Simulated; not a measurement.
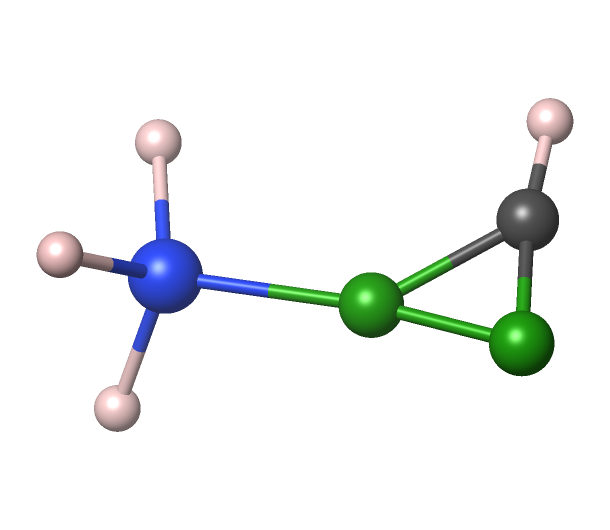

Rendered structure (ball-and-stick style). Every bond is drawn as one stick, whatever its order. Colours: silicon blue, boron green, carbon dark grey, hydrogen pink.

The computed structure is the end point of a PBE0-D4/def2-TZVP optimisation. No frequency run is at hand to confirm it as a minimum.

**Count the atoms of each element.**

CH₄B₂Si, 8 atoms: 1 carbon, 4 hydrogen, 2 boron and 1 silicon.

**Give the symmetry (Schoenflies symbol).**

Cs.

**How many sets of symmetry-equivalent atoms are there?**

7: 1 Si, 1 B, 1 B, 1 C, 1 H, 2 H, 1 H.

**How many bonds of each kind are drawn?**

3 Si–H, 2 C–B, 1 B–Si, 1 B–B, 1 C–H. Sticks follow a distance rule.

More results for the same structure follow; atom numbers are the same in all pictures, views and colours differ.

### Electronic properties

No frequency run is at hand to confirm it as a minimum. Properties computed with RKS PBE0-D4/def2-TZVPP.

**Give the HOMO energy (Kohn–Sham orbital) at this level.**

−8.01 eV.

**What is the dispersion correction?**

−12.9 kJ/mol.

**Estimate the LUMO energy (Kohn–Sham orbital).**

−2.77 eV.

### Charges

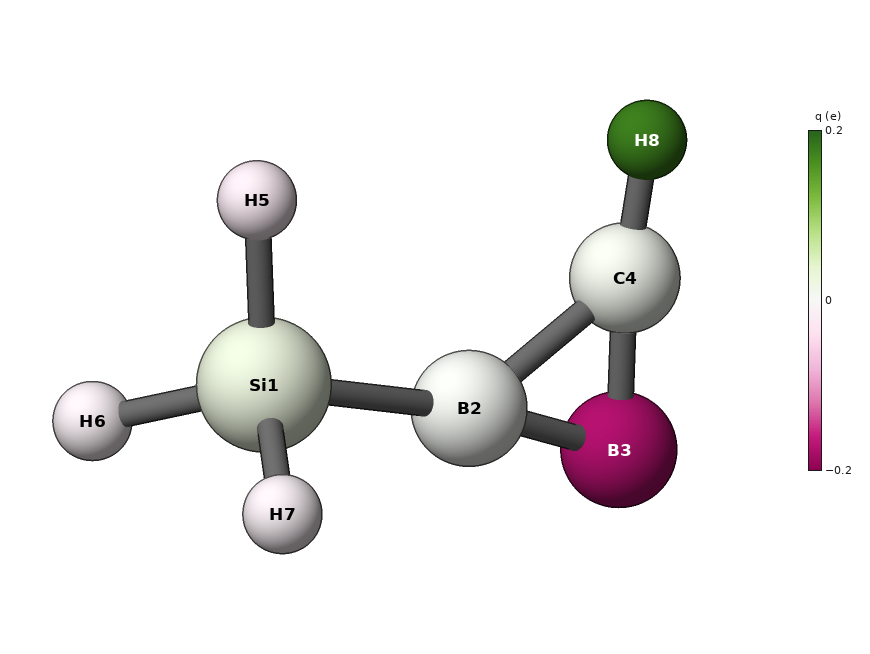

Atoms are coloured by their Mulliken charges. No frequency run is at hand to confirm it as a minimum. Properties computed with RKS PBE0-D4/def2-TZVP.

**Which atom carries the highest charge (most positive or least negative)?**

H8 (0.18 e).

**And the lowest?**

B3 (−0.17 e).

List the Mulliken charges.

| atom | value (e) |
| --- | --- |
| Si1 | 0.02 |
| B2 | 0.00 |
| B3 | −0.17 |
| C4 | 0.01 |
| H5 | −0.02 |
| H6 | −0.01 |
| H7 | −0.01 |
| H8 | 0.18 |

### Dipole moment

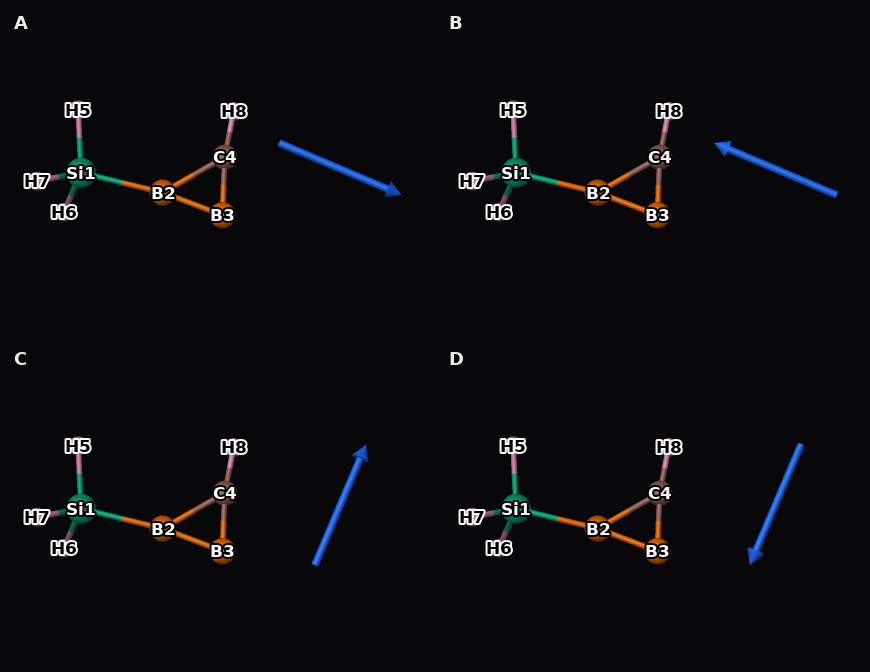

The same molecule four times, each with an arrow. No frequency run is at hand to confirm it as a minimum. Level of theory: RKS PBE0-D4/def2-TZVP.

**Which arrow points along the dipole moment, from the negative to the positive end?**

C. The dipole moment is 0.94 D; it points from the side of H6, H7 to the side of H8 (the outermost atoms at the two ends).

Mulliken values depend strongly on the basis set and can even reverse the polarity of a bond.

Wall times with 8 atoms in the input: PBE0-D4/def2-TZVPP, 2.1 s; PBE0-D4/def2-TZVP, 14 s. They ran on 2 threads of Intel Xeon Platinum 8488C. Launch command: `dft run in.yaml --threads 2 --pin off --events-out ev --progress --plain --max-ram 4352MiB`. This isn't a like-for-like benchmark. The hosts were shared with other jobs. The program was a development build.
